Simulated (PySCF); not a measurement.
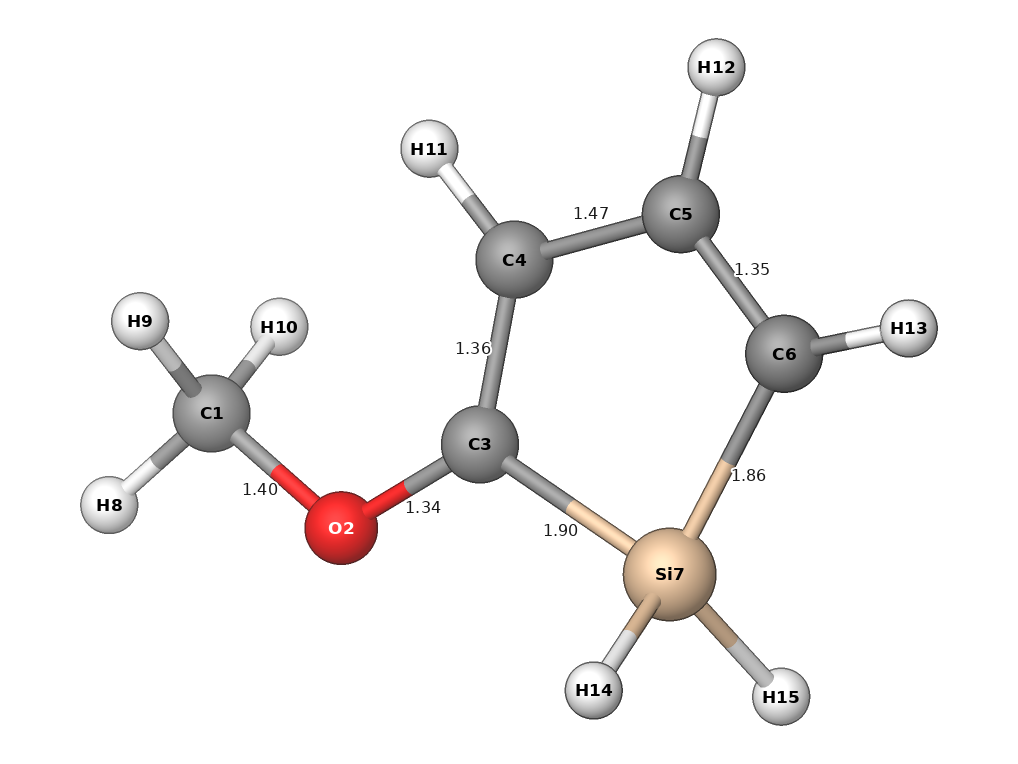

Bond lengths are marked in Å; every bond is drawn as one stick. The geometry was computed by an optimisation with PBE0-D3(BJ)/def2-SVP. No frequency run is at hand to confirm it as a minimum.

Question: Which of the marked bonds are single, double, triple or aromatic?

Answer: C1–O2 single; O2–C3 single; C3–C4 double; C3–Si7 single; C4–C5 single; C5–C6 double; C6–Si7 single.

Question: Give the structure as SMILES.

Answer: COC1=CC=C[SiH2]1

Run time: the PBE0-D3(BJ)/def2-SVP geometry optimisation behind this (15 atoms in its input) needed 49 s of wall time on one thread (processor not recorded).
